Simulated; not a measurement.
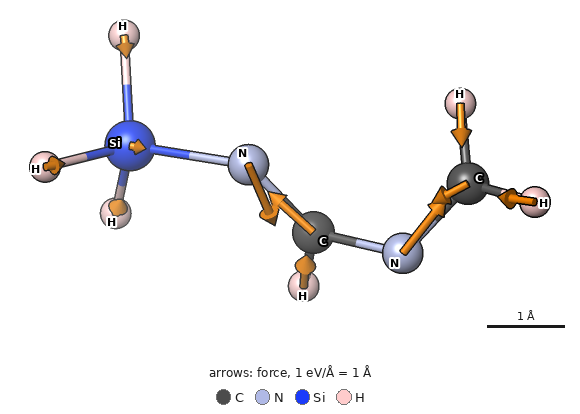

Starting geometry of C2H6N2Si with the computed forces as orange arrows. Style: ball-and-stick. Shown at a tilt.

The start comes from PBE-D4/def2-SVP.

Computed with RKS PBE0-D4/def2-TZVP. Settings: force threshold 0.005 eV/Å; at most 150 steps.

Q: Is this structure relaxed? If not, where do the atoms go?

A: It isn't relaxed: the largest force vector, on an N atom, is 1.06 eV/Å. The final displacements follow the starting forces only in part (cosine between the two patterns 0.31). The atom that moves furthest after the best rigid fit is an H atom (0.13 Å). Largest moves by element: H 0.13 Å, C 0.06 Å, Si 0.05 Å, N 0.03 Å. Near-neighbour distances that change, for instance: N–Si 1.759 → 1.734 Å, H–Si 1.515 → 1.495 Å, C–H 1.120 → 1.100 Å, C–N 1.281 → 1.261 Å. Among the angles between lasting bonds that change: C–N–C 121.8° → 119.3°. After 10 accepted moves (12 points after the start) the energy has fallen by 6.58 kJ/mol. Largest force component: 0.75 eV/Å at the start, 0.0032 eV/Å at the end. The line search rejected the trial steps at points 2, 11 of the run, counted from 0.

Cost: the PBE0-D4/def2-TZVP relaxation behind this (11 atoms in its input) took 39 s on 4 threads of Arm Neoverse V1. Command: `dft run in.yaml --threads 4 --pin off --events-out ev --progress --plain --max-ram 10444MiB`. The host was shared with other jobs. The program was a development build.
